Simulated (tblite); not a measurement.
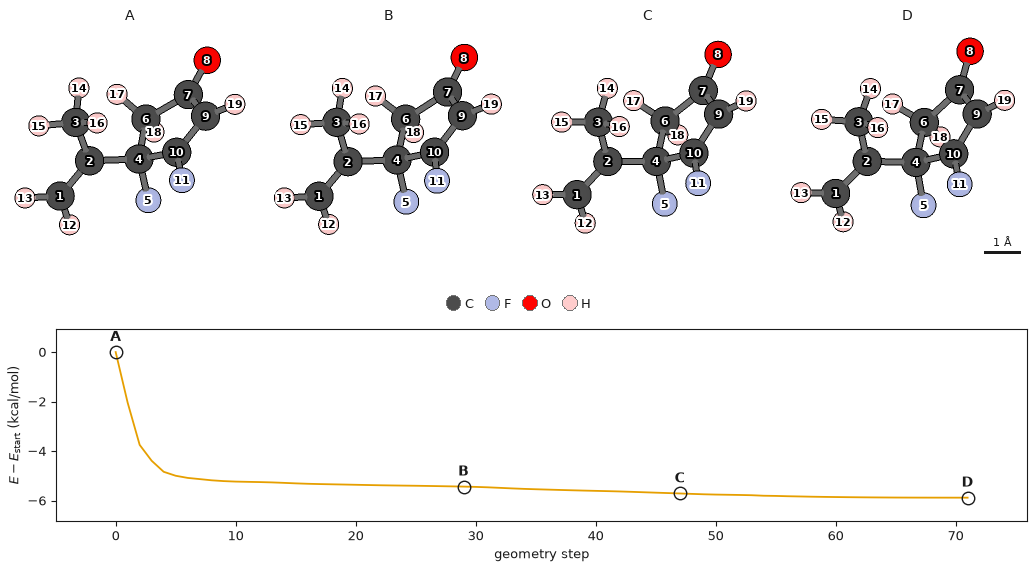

Frames of a relaxation of C$_{8}$H$_{8}$F$_{2}$O, marked on the history of the run. A ball-and-stick model, seen from a free direction.

Computed with tblite 0.8.0, GFN2-xTB geometry optimisation, gas phase. 

Describe the path.

The largest move after the best rigid fit is that of O8, 0.51 Å. Largest moves by element: O 0.51 Å, H 0.43 Å, C 0.23 Å, F 0.16 Å. Some distances before and after: C1–C2 1.344 → 1.322 Å, C3–H15 1.108 → 1.086 Å, C1–H13 1.098 → 1.076 Å, C7–O8 1.221 → 1.202 Å. Bond angles that change, for instance: C6–C7–C9 112.9° → 107.0°, O8–C7–C9 121.8° → 127.2°, C9–C10–F11 121.3° → 126.4°. Over 71 geometry steps the energy falls by 5.88 kcal/mol. From step 0 to 29: H14 moves most (0.13 Å), energy −5.43 kcal/mol. From step 29 to 47: H17 moves most (0.21 Å), energy −0.28 kcal/mol. From step 47 to 71: O8 moves most (0.24 Å), energy −0.17 kcal/mol.

Time and hardware: the GFN2-xTB geometry optimisation behind this (19 atoms in its input) took 0.78 s of wall time on one thread of Intel Xeon Platinum 8375C, with a peak memory of 0.18 GiB. The host was shared with other jobs.
